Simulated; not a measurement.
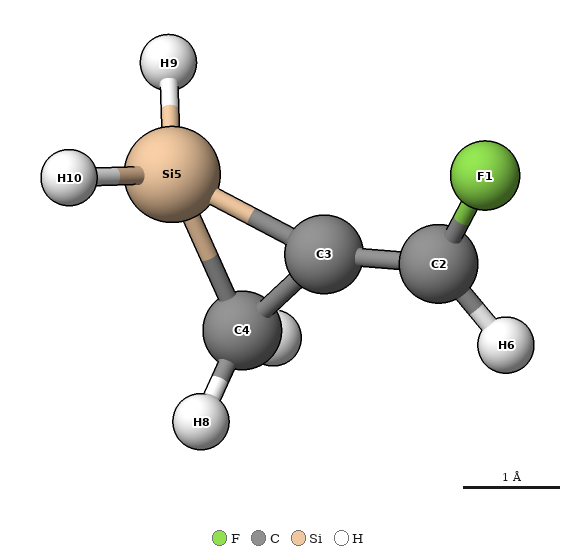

*The structure as given in the input (ball-and-stick view, seen at a tilt; atoms are numbered from 1 in the order of the input).*

Bond lengths as drawn: C–C 1.33 to 1.49 Å, C–F 1.32 Å, C–H 1.11 Å, C–Si 1.82 to 1.88 Å and H–Si 1.50 Å.

Run report: C3H5FSi, nudged elastic band (part 1 of 2)

The run: nudged elastic band of C3H5FSi. Method and program: UKS LDA/def2-SVP.

The run did not end well. It belongs to a series of runs on one base structure; here: band between the two ends.

Output
```
Engine: dft, x86_64-unknown-linux-gnu
Functional definition: SPW92
  exchange = slater_x
  correlation = pw_c
1108 factors; their error is unknown
mean field evaluation 1: about -13687.4032 eV, gradient 4.7e1 eV
mean field evaluation 2: about -13643.5212 eV, gradient 9.3e1 eV
mean field evaluation 4: about -13698.3223 eV, gradient 1.4e1 eV
mean field evaluation 8: about -13699.2566 eV, gradient 2.3e-1 eV
mean field evaluation 16: about -13699.1833 eV, gradient 2.5e-4 eV
mean field -13699.18331459 eV, -503.4357011711 hartree, gradient 1.3e-5 eV, S^2 0.000000; 0 other end points of the search recorded, 0 dependent functions left out
the calculation of the forces begins
reference -13699.18334583 eV, -503.4357023191 hartree; 23, 23 occupied and 76, 76 virtual orbitals, 1108 factors
1108 factors; their error is unknown
mean field evaluation 32: about -13698.8971 eV, gradient 1.6e-3 eV
mean field -13698.89711798 eV, -503.4251836398 hartree, gradient 2.0e-5 eV, S^2 0.000000; 0 other end points of the search recorded, 0 dependent functions left out
[... from here on the field's lines of each further geometry are left out, up to the last ...]
NEB iter   1: max|band force component| = 7.224e0 eV/Å  barrier→ = 6.0442 eV  barrier← = 5.7580 eV  Δτ_max = 0.1994 Å  (533 SCF iters)
NEB iter   2: max|band force component| = 3.129e0 eV/Å  barrier→ = 5.1627 eV  barrier← = 4.8765 eV  Δτ_max = 0.2000 Å  (339 SCF iters)
NEB iter   3: max|band force component| = 2.572e0 eV/Å  barrier→ = 4.2202 eV  barrier← = 3.9340 eV  Δτ_max = 0.2000 Å  (300 SCF iters)
NEB iter   4: max|band force component| = 4.427e0 eV/Å  barrier→ = 3.7489 eV  barrier← = 3.4627 eV  Δτ_max = 0.1003 Å  (258 SCF iters)
NEB iter   5: max|band force component| = 1.351e0 eV/Å  barrier→ = 3.4486 eV  barrier← = 3.1624 eV  Δτ_max = 0.2000 Å  (236 SCF iters)
NEB iter   6: max|band force component| = 1.774e0 eV/Å  barrier→ = 3.2674 eV  barrier← = 2.9812 eV  Δτ_max = 0.1006 Å  (244 SCF iters)
NEB iter   7: max|band force component| = 1.701e0 eV/Å  barrier→ = 2.9524 eV  barrier← = 2.6662 eV  Δτ_max = 0.1003 Å  (234 SCF iters)
NEB iter   8: max|band force component| = 7.444e-1 eV/Å  barrier→ = 2.6423 eV  barrier← = 2.3561 eV  Δτ_max = 0.1990 Å  (226 SCF iters)
NEB iter   9: max|band force component| = 3.063e0 eV/Å  barrier→ = 2.8517 eV  barrier← = 2.5655 eV  Δτ_max = 0.0990 Å  (248 SCF iters)
NEB iter  10: max|band force component| = 9.986e-1 eV/Å  barrier→ = 2.9017 eV  barrier← = 2.6155 eV  Δτ_max = 0.2000 Å  (227 SCF iters)
NEB iter  11: max|band force component| = 5.155e0 eV/Å  barrier→ = 3.2889 eV  barrier← = 3.0027 eV  Δτ_max = 0.1011 Å  (255 SCF iters)
NEB iter  12: max|band force component| = 8.784e-1 eV/Å  barrier→ = 2.8294 eV  barrier← = 2.5432 eV  Δτ_max = 0.2000 Å  (230 SCF iters)
NEB iter  13: max|band force component| = 1.777e0 eV/Å  barrier→ = 2.5948 eV  barrier← = 2.3086 eV  Δτ_max = 0.1000 Å  (277 SCF iters)
NEB iter  14: max|band force component| = 2.270e0 eV/Å  barrier→ = 2.4140 eV  barrier← = 2.1278 eV  Δτ_max = 0.1000 Å  (294 SCF iters)
NEB iter  15: max|band force component| = 2.191e0 eV/Å  barrier→ = 2.2261 eV  barrier← = 1.9399 eV  Δτ_max = 0.1006 Å  (249 SCF iters)
NEB iter  16: max|band force component| = 1.046e0 eV/Å  barrier→ = 2.0973 eV  barrier← = 1.8111 eV  Δτ_max = 0.2000 Å  (248 SCF iters)
NEB iter  17: max|band force component| = 1.703e0 eV/Å  barrier→ = 2.3651 eV  barrier← = 2.0789 eV  Δτ_max = 0.1010 Å  (251 SCF iters)
NEB iter  18: max|band force component| = 1.322e0 eV/Å  barrier→ = 2.3849 eV  barrier← = 2.0987 eV  Δτ_max = 0.1007 Å  (236 SCF iters)
NEB iter  19: max|band force component| = 1.124e0 eV/Å  barrier→ = 2.2079 eV  barrier← = 1.9217 eV  Δτ_max = 0.2000 Å  (231 SCF iters)
NEB iter  20: max|band force component| = 1.476e0 eV/Å  barrier→ = 1.7888 eV  barrier← = 1.5026 eV  Δτ_max = 0.1015 Å  (256 SCF iters)
NEB iter  21: max|band force component| = 2.273e0 eV/Å  barrier→ = 1.8254 eV  barrier← = 1.5392 eV  Δτ_max = 0.0501 Å  (234 SCF iters)
NEB iter  22: max|band force component| = 1.302e0 eV/Å  barrier→ = 1.8298 eV  barrier← = 1.5436 eV  Δτ_max = 0.1002 Å  (234 SCF iters)
NEB iter  23: max|band force component| = 6.188e-1 eV/Å  barrier→ = 1.7548 eV  barrier← = 1.4686 eV  Δτ_max = 0.1992 Å  (231 SCF iters)
NEB iter  24: max|band force component| = 1.693e0 eV/Å  barrier→ = 1.5467 eV  barrier← = 1.2605 eV  CI = image 1  Δτ_max = 0.2000 Å  (243 SCF iters)
NEB iter  25: max|band force component| = 1.449e0 eV/Å  barrier→ = 1.2569 eV  barrier← = 0.9707 eV  CI = image 1  Δτ_max = 0.2000 Å  (251 SCF iters)
NEB iter  26: max|band force component| = 1.446e0 eV/Å  barrier→ = 1.1985 eV  barrier← = 0.9123 eV  CI = image 1  Δτ_max = 0.2000 Å  (257 SCF iters)
NEB iter  27: max|band force component| = 2.149e0 eV/Å  barrier→ = 1.5968 eV  barrier← = 1.3106 eV  CI = image 1  Δτ_max = 0.2000 Å  (237 SCF iters)
NEB iter  28: max|band force component| = 2.288e0 eV/Å  barrier→ = 2.5918 eV  barrier← = 2.3056 eV  CI = image 1  Δτ_max = 0.2000 Å  (234 SCF iters)
NEB iter  29: max|band force component| = 1.467e0 eV/Å  barrier→ = 3.1029 eV  barrier← = 2.8167 eV  CI = image 1  Δτ_max = 0.1985 Å  (245 SCF iters)
NEB iter  30: max|band force component| = 1.440e0 eV/Å  barrier→ = 3.0459 eV  barrier← = 2.7597 eV  CI = image 1  Δτ_max = 0.1006 Å  (252 SCF iters)
NEB iter  31: max|band force component| = 8.877e-1 eV/Å  barrier→ = 2.9583 eV  barrier← = 2.6721 eV  CI = image 1  Δτ_max = 0.1002 Å  (245 SCF iters)
NEB iter  32: max|band force component| = 5.055e-1 eV/Å  barrier→ = 2.9054 eV  barrier← = 2.6192 eV  CI = image 1  Δτ_max = 0.2000 Å  (237 SCF iters)
NEB iter  33: max|band force component| = 1.012e0 eV/Å  barrier→ = 2.8724 eV  barrier← = 2.5862 eV  CI = image 1  Δτ_max = 0.1002 Å  (244 SCF iters)
NEB iter  34: max|band force component| = 3.551e-1 eV/Å  barrier→ = 2.8655 eV  barrier← = 2.5793 eV  CI = image 1  Δτ_max = 0.2000 Å  (237 SCF iters)
NEB iter  35: max|band force component| = 1.993e0 eV/Å  barrier→ = 2.8618 eV  barrier← = 2.5756 eV  CI = image 1  Δτ_max = 0.1026 Å  (237 SCF iters)
NEB iter  36: max|band force component| = 8.023e-1 eV/Å  barrier→ = 2.8614 eV  barrier← = 2.5752 eV  CI = image 1  Δτ_max = 0.1932 Å  (242 SCF iters)
NEB iter  37: max|band force component| = 4.998e-1 eV/Å  barrier→ = 2.8612 eV  barrier← = 2.5750 eV  CI = image 1  Δτ_max = 0.1983 Å  (237 SCF iters)
NEB iter  38: max|band force component| = 5.839e-1 eV/Å  barrier→ = 2.8611 eV  barrier← = 2.5749 eV  CI = image 1  Δτ_max = 0.1915 Å  (228 SCF iters)
NEB iter  39: max|band force component| = 5.655e-1 eV/Å  barrier→ = 2.8611 eV  barrier← = 2.5749 eV  CI = image 1  Δτ_max = 0.1986 Å  (224 SCF iters)
NEB iter  40: max|band force component| = 1.291e0 eV/Å  barrier→ = 2.8611 eV  barrier← = 2.5749 eV  CI = image 1  Δτ_max = 0.1021 Å  (229 SCF iters)
NEB iter  41: max|band force component| = 4.172e-1 eV/Å  barrier→ = 2.8611 eV  barrier← = 2.5749 eV  CI = image 1  Δτ_max = 0.1866 Å  (223 SCF iters)
NEB iter  42: max|band force component| = 4.149e-1 eV/Å  barrier→ = 2.8611 eV  barrier← = 2.5749 eV  CI = image 1  Δτ_max = 0.1982 Å  (224 SCF iters)
NEB iter  43: max|band force component| = 1.072e0 eV/Å  barrier→ = 2.8611 eV  barrier← = 2.5749 eV  CI = image 1  Δτ_max = 0.1016 Å  (225 SCF iters)
NEB iter  44: max|band force component| = 3.581e-1 eV/Å  barrier→ = 2.8611 eV  barrier← = 2.5749 eV  CI = image 1  Δτ_max = 0.1980 Å  (224 SCF iters)
NEB iter  45: max|band force component| = 2.174e0 eV/Å  barrier→ = 2.8611 eV  barrier← = 2.5749 eV  CI = image 1  Δτ_max = 0.1005 Å  (224 SCF iters)
NEB iter  46: max|band force component| = 1.239e0 eV/Å  barrier→ = 2.8611 eV  barrier← = 2.5749 eV  CI = image 1  Δτ_max = 0.1966 Å  (217 SCF iters)
NEB iter  47: max|band force component| = 7.344e-1 eV/Å  barrier→ = 2.8611 eV  barrier← = 2.5749 eV  CI = image 1  Δτ_max = 0.1992 Å  (219 SCF iters)
NEB iter  48: max|band force component| = 2.651e0 eV/Å  barrier→ = 2.8611 eV  barrier← = 2.5749 eV  CI = image 1  Δτ_max = 0.1000 Å  (220 SCF iters)
NEB iter  49: max|band force component| = 4.332e-1 eV/Å  barrier→ = 2.8611 eV  barrier← = 2.5749 eV  CI = image 1  Δτ_max = 0.1982 Å  (219 SCF iters)
NEB iter  50: max|band force component| = 3.691e-1 eV/Å  barrier→ = 2.8611 eV  barrier← = 2.5749 eV  CI = image 1  Δτ_max = 0.1976 Å  (218 SCF iters)
NEB iter  51: max|band force component| = 2.133e0 eV/Å  barrier→ = 2.8611 eV  barrier← = 2.5749 eV  CI = image 1  Δτ_max = 0.1027 Å  (211 SCF iters)
NEB iter  52: max|band force component| = 3.799e-1 eV/Å  barrier→ = 2.8611 eV  barrier← = 2.5749 eV  CI = image 1  Δτ_max = 0.1974 Å  (215 SCF iters)
NEB iter  53: max|band force component| = 2.060e0 eV/Å  barrier→ = 2.8611 eV  barrier← = 2.5749 eV  CI = image 1  Δτ_max = 0.0990 Å  (210 SCF iters)
NEB iter  54: max|band force component| = 3.822e-1 eV/Å  barrier→ = 2.8611 eV  barrier← = 2.5749 eV  CI = image 1  Δτ_max = 0.1970 Å  (210 SCF iters)
NEB iter  55: max|band force component| = 1.232e0 eV/Å  barrier→ = 2.8611 eV  barrier← = 2.5749 eV  CI = image 1  Δτ_max = 0.0970 Å  (195 SCF iters)
NEB iter  56: max|band force component| = 3.037e-1 eV/Å  barrier→ = 2.8611 eV  barrier← = 2.5749 eV  CI = image 1  Δτ_max = 0.0904 Å  (197 SCF iters)
NEB iter  57: max|band force component| = 1.968e-1 eV/Å  barrier→ = 2.8611 eV  barrier← = 2.5749 eV  CI = image 1  Δτ_max = 0.1937 Å  (199 SCF iters)
NEB iter  58: max|band force component| = 1.845e0 eV/Å  barrier→ = 2.8611 eV  barrier← = 2.5749 eV  CI = image 1  Δτ_max = 0.0980 Å  (207 SCF iters)
NEB iter  59: max|band force component| = 5.431e-1 eV/Å  barrier→ = 2.8611 eV  barrier← = 2.5749 eV  CI = image 1  Δτ_max = 0.1781 Å  (194 SCF iters)
the calculation of the forces begins
reference -13698.79911096 eV, -503.4215819481 hartree; 23, 23 occupied and 76, 76 virtual orbitals, 1108 factors
these checks for a lower state are left out or cut short: starts, cluster_reference, orbital_swaps, neighbouring_geometries, increment
1108 factors; their error is unknown
mean field evaluation 3264: about -13698.3811 eV, gradient 1.2e-5 eV
mean field -13698.38109715 eV, -503.4062202240 hartree, gradient 1.2e-5 eV, S^2 0.000000; 0 other end points of the search recorded, 0 dependent functions left out
the calculation of the forces begins
reference -13698.38112815 eV, -503.4062213632 hartree; 23, 23 occupied and 76, 76 virtual orbitals, 1108 factors
NEB iter  60: max|band force component| = 1.437e0 eV/Å  barrier→ = 2.8611 eV  barrier← = 2.5749 eV  CI = image 1  Δτ_max = 0.0919 Å  (218 SCF iters)
```

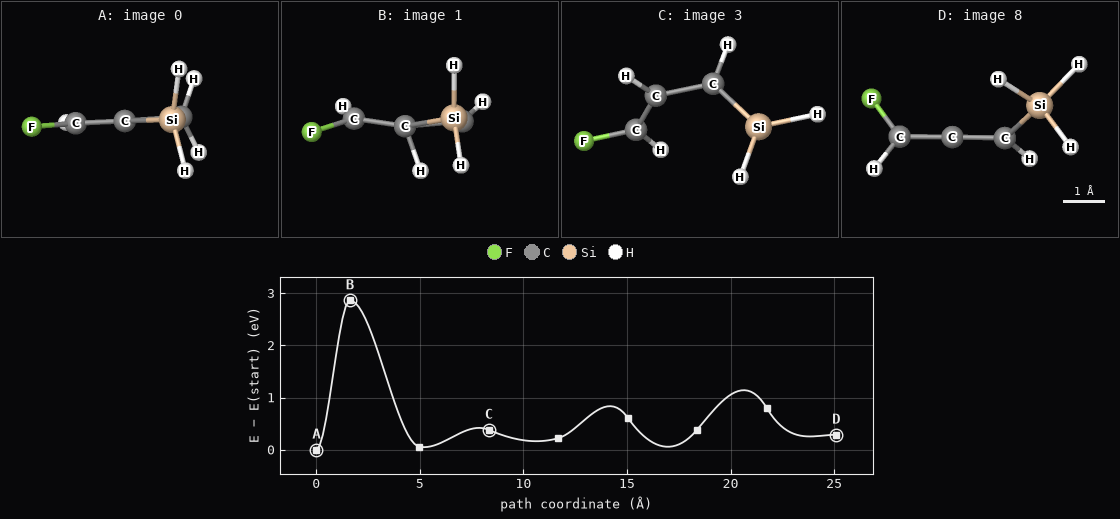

*Images of the last band (counted from 0; ball-and-stick, seen at a tilt) above the energy along the path; the line is a cubic interpolation that uses the forces.*

The highest image is number 1, 2.861 eV above the start and 2.575 eV above the end (the climbing image); the end lies 0.286 eV above the start. The path is 25.09 Å long. The band had not converged after 60 iterations.

The LDA/def2-SVP path search behind this (10 atoms in its input) lasted 7.1 min of wall time on 2 threads of AMD EPYC 7B13 (Zen 3), with a peak memory of 0.25 GiB. The command was `dft run input.yaml --threads 2 --pin off --max-ram 3072MiB --backend cpu --events-out ev --progress --plain --runs-dir out`. The host was shared with other jobs. The program was a development build.
